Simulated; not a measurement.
## Electronic structure of C$_{4}$H$_{11}$AlClF in real space

Input

```
crystal:
  periodic: [false, false, false]
  atoms:
    - { symbol: Al, position_ang: [-0.019062, 0.176071, -0.128083] }
    - { symbol: F, position_ang: [-0.104394, 0.315568, 1.56061] }
    - { symbol: C, position_ang: [1.791148, 0.077753, -0.89989] }
    - { symbol: H, position_ang: [2.018332, -1.005997, -0.990474] }
    - { symbol: H, position_ang: [1.763904, 0.4529, -1.941793] }
    - { symbol: C, position_ang: [2.906438, 0.777568, -0.098623] }
    - { symbol: H, position_ang: [3.908807, 0.595515, -0.536588] }
    - { symbol: H, position_ang: [2.757616, 1.874609, -0.068518] }
    - { symbol: H, position_ang: [2.93844, 0.428486, 0.952444] }
    - { symbol: C, position_ang: [-1.742911, 0.103403, -1.083388] }
    - { symbol: H, position_ang: [-2.281827, -0.796856, -0.726043] }
    - { symbol: H, position_ang: [-2.371181, 0.956381, -0.763987] }
    - { symbol: C, position_ang: [-1.612589, 0.070012, -2.619241] }
    - { symbol: H, position_ang: [-2.596955, -0.007338, -3.118217] }
    - { symbol: H, position_ang: [-1.122427, 0.980773, -3.008864] }
    - { symbol: H, position_ang: [-1.008391, -0.791661, -2.960845] }
    - { symbol: Cl, position_ang: [0.180384, -2.865785, 1.43921] }
    - { symbol: H, position_ang: [0.074767, -1.715401, 2.119689] }
basis:
  gaussian: { orbitals: "6-31G*" }
hamiltonian:
  xc: pbe
  dispersion: d4
relax:
  f_tol: 0.03
  max_steps: 50
output:
  orbitals: {}
```

Command:

```sh
dft run input.yaml --threads 4 --pin off --max-ram 5120MiB --backend cpu --events-out ev --progress --plain --runs-dir out
```

The fields are those of the run's last geometry, not of the input's.

All numbers below come from RKS PBE-D4/6-31G*.

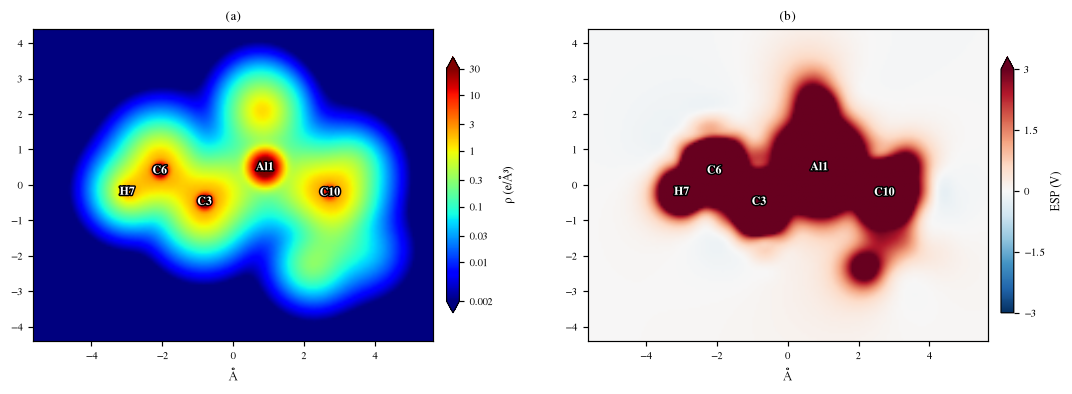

Figure 1. (a) electron density; (b) electrostatic potential on the plane of atoms Al1, C3 and C6.

> Read the bonding off the picture.

- Atoms in the plane: Al, C and H.
- C–C (1.54 Å): ρ is about 1.5 e/Å³ halfway.
- C–Al (1.97 Å): ρ at the midpoint is about 0.71 e/Å³.
- C–H (1.11 Å): ρ at the midpoint is about 1.9 e/Å³.
- The potential has no marked negative region in this plane.

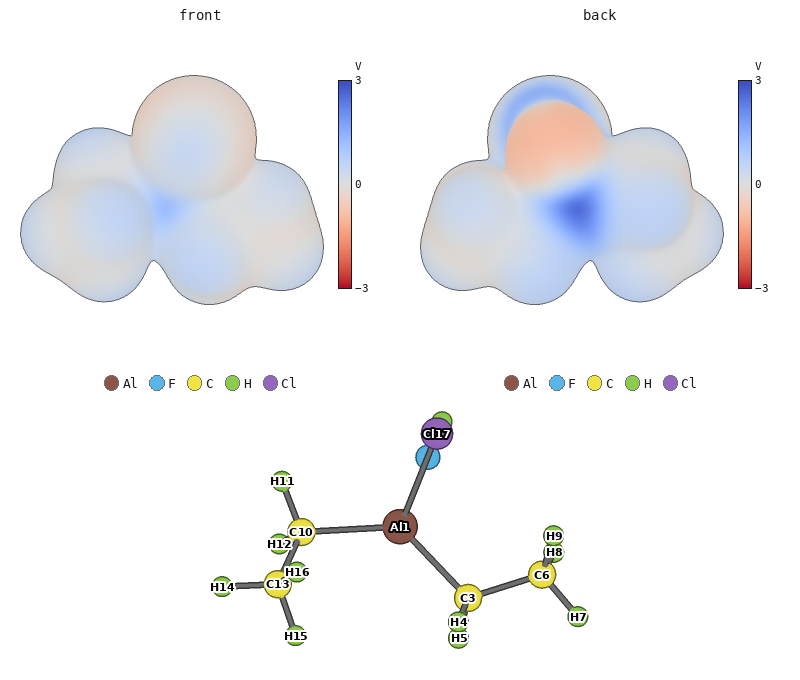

Figure 2. The electrostatic potential painted on the density surface at 0.002 e/bohr³, seen from the front and from behind; the colour scale runs from red (negative) to blue (positive). The bare structure is drawn below in the same view.

> Which sites attract a positive test charge, and which a negative one?

A positive charge is drawn to the negative regions and a negative charge to the positive ones. The most negative region (about −0.9 V) lies over F2, the most positive (about +2.2 V) over Al1.

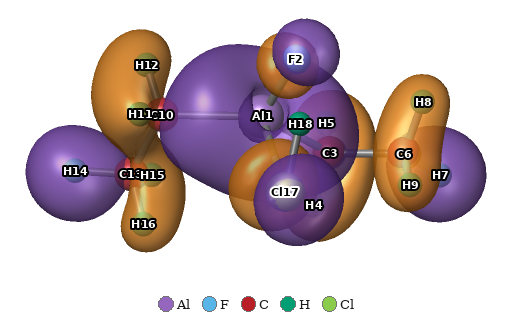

Figure 3. The HOMO−1 at ±0.06 Å⁻³ᐟ² (orange and purple are the two phases), seen from one side.

> Describe this orbital and give its energy.

By Hirshfeld shares it lies mainly on Al1 (about 20 %), C3 (about 15 %), C10 (about 15 %), Cl17 (about 5 %) and C13 (about 5 %). Its energy is −7.04 eV.

Timing: a run of the PBE-D4/6-31G* relaxation behind this (18 atoms in its input) took 61 s (wall time) on 4 threads of Arm Neoverse V1, with a peak memory of 0.21 GiB. The host was shared, so the time is rough. The program was a development build.
